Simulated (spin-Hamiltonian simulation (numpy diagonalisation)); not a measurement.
# Zeeman diagram of Fe³⁺

Levels of a spin Hamiltonian for Fe³⁺ with the field along x. Spin S = 5/2; g = 2.0157, 2.0163 and 2.0193 along x, y and z; D = −16300 MHz; E = −5430 MHz; a cubic term a = 178 MHz.

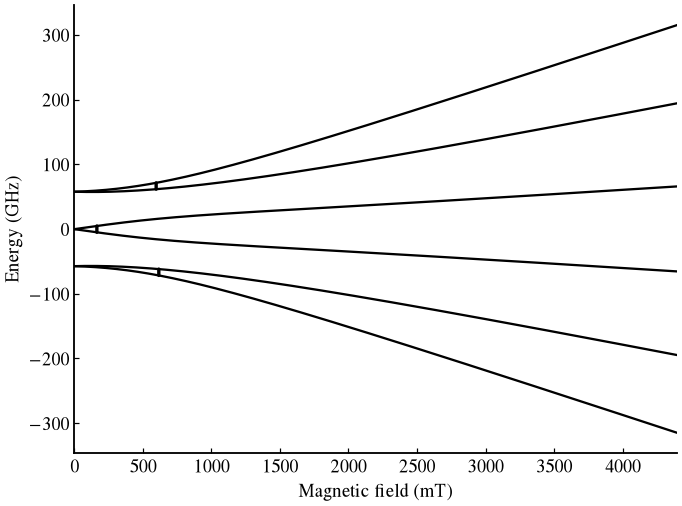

The diagram has 6 levels: 2S + 1 = 6 for the electron spin; the nucleus is left out. At zero field they fall into three groups between 0 and 115000 MHz above the lowest. The splitting is the zero-field splitting of the electron spin. Short strokes mark the allowed transitions at 9.8 GHz: 164.1 mT, 596.7 mT and 616.1 mT. Levels 2 and 3, counted from below, come closest at 654 mT, where 45700 MHz still part them. Levels 4 and 5, counted from below, come closest at 673 mT, where 45900 MHz still part them.

Values given without a source come from calculations.
